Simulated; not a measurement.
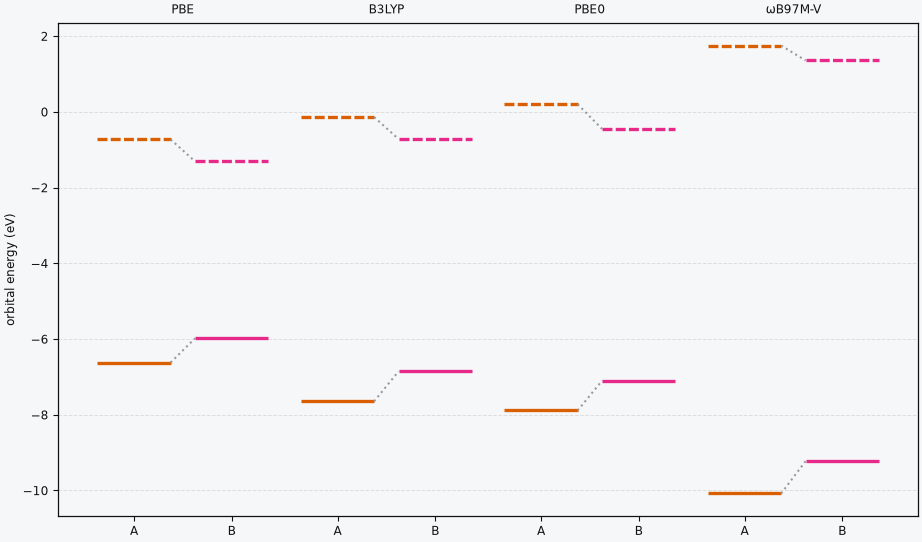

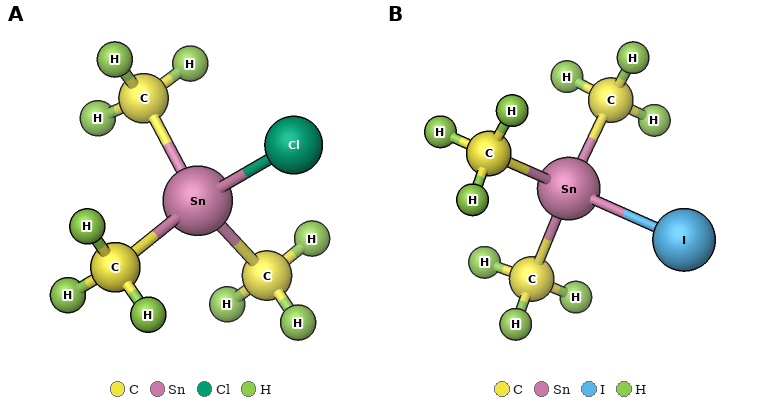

One change: A, C₃H₉ClSn (SMILES [CH3][Sn]([CH3])([CH3])[Cl]), becomes B, C₃H₉ISn (SMILES [CH3][Sn]([CH3])([CH3])[I]). Cl on Sn is replaced by I. HOMO (solid) and LUMO (dashed) computed in def2-TZVPP at PBE0-D4/def2-TZVP geometries, both minima by their frequencies, gas phase. Empty levels above zero depend strongly on the basis.

### What does the change do to HOMO and LUMO?

PBE: the HOMO rises by 0.64 eV, the LUMO falls by 0.58 eV, and the separation goes from 5.89 to 4.67 eV. B3LYP: the HOMO rises by 0.79 eV, the LUMO falls by 0.58 eV, and the separation goes from 7.51 to 6.13 eV. PBE0: the HOMO rises by 0.79 eV, the LUMO falls by 0.65 eV, and the separation goes from 8.09 to 6.65 eV. ωB97M-V: the HOMO rises by 0.85 eV, the LUMO falls by 0.39 eV, and the separation goes from 11.83 to 10.58 eV.

### Do the functionals agree on the effect?

They agree on the direction for both levels; the HOMO shift lies between 0.64 and 0.85 eV and the LUMO shift between −0.65 and −0.39 eV, while the separations themselves differ by up to 5.9 eV between functionals.

Caveats: core potentials past krypton; spin-orbit coupling is left out, and with Sn and I it can shift these values.
